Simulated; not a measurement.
## Electronic structure of C2H8BSi (SMILES C[B+]C[SiH3]) (charge +1) in real space

| atom | x (Å) | y (Å) | z (Å) |
| --- | --- | --- | --- |
| C | -1.3431 | 0.4488 | 1.3023 |
| C | 1.1655 | 0.9135 | -0.1528 |
| B | -0.1095 | 0.7154 | 0.5775 |
| Si | -1.5181 | -1.4434 | 1.8263 |
| H | -2.2212 | 0.7032 | 0.6744 |
| H | -1.3838 | 1.0562 | 2.2293 |
| H | 1.2901 | 1.9661 | -0.4664 |
| H | 2.0213 | 0.6348 | 0.4918 |
| H | 1.1940 | 0.2716 | -1.0541 |
| H | -1.5004 | -2.2307 | 0.5684 |
| H | -2.8147 | -1.5061 | 2.5409 |
| H | -0.3528 | -1.7485 | 2.6934 |

Geometry: r2SCAN-D4/def2-SVP.

These are results of isolated molecule in a Gaussian basis; Kohn-Sham density functional theory, functional PBE0, not measurements.

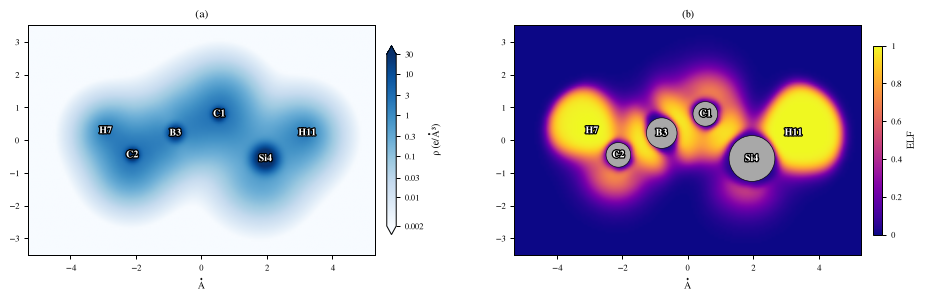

Figure 1. (a) electron density; (b) ELF on the plane of atoms B3, C2 and H7. Grey discs cover the atomic cores in the ELF map.

> Describe what can be read from this map.

The plane passes through C, B, Si and H nuclei.
C–B (1.46 Å): the density is about 1.7 e/Å³ at the midpoint; the ELF peaks at about 0.95 between the atoms: localised, covalent bonding.
C–Si (1.97 Å): ρ at the midpoint is about 0.74 e/Å³; the ELF peaks at about 0.95 between the atoms; localised, covalent bonding.
C–H (1.11 Å): the density is about 1.9 e/Å³ at the midpoint; the ELF climbs to about 1 towards the hydrogen, as it does in any bond to H: a covalent bond by its length.
Si–H (1.48 Å): the density is about 0.84 e/Å³ at the midpoint; the ELF climbs to about 1 towards the hydrogen.

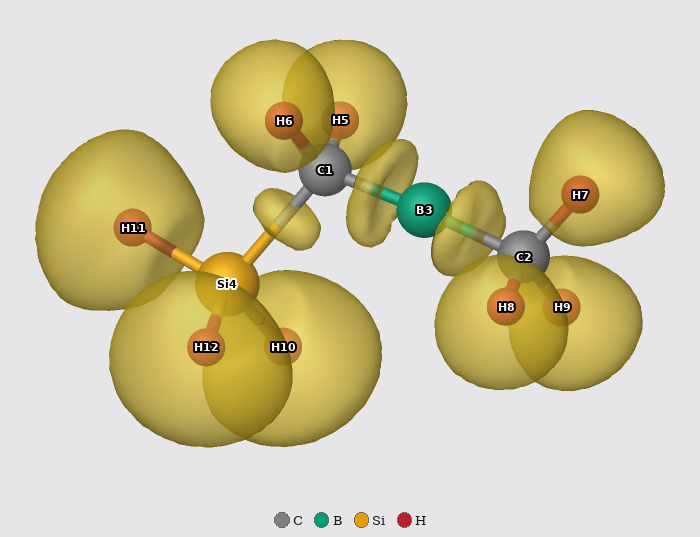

Figure 2. Isosurface of the electron localisation function at 0.85 (yellow), seen at a tilt. Only the valence region is drawn (cores and ρ < 0.01 e/Å³ removed).

> Describe the localisation domains.

The ELF exceeds this value in two regions between bonded B–C atoms (shared pairs), one region between bonded C–Si atoms (shared pairs) and eight regions around hydrogen nuclei.

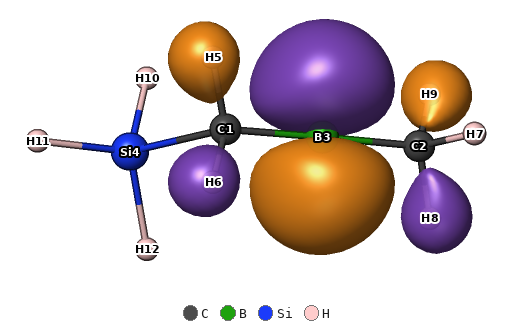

Figure 3. The LUMO at ±0.15 Å⁻³ᐟ² (orange and purple are the two phases), seen from one side.

> Describe this orbital and give its energy.

It lies mainly on B3 (about 55 %), C1 (about 10 %) and C2 (about 10 %). Its energy is −6.99 eV.

Cost: the run behind this (12 atoms in its input) needed 6.3 s on 2 threads of Arm Neoverse V2. Command: `dft run input.yaml --threads 2 --pin off --max-ram 4350MiB --events-out events.jsonl --progress --plain --runs-dir runs`. The host was shared, and the program was a development build.
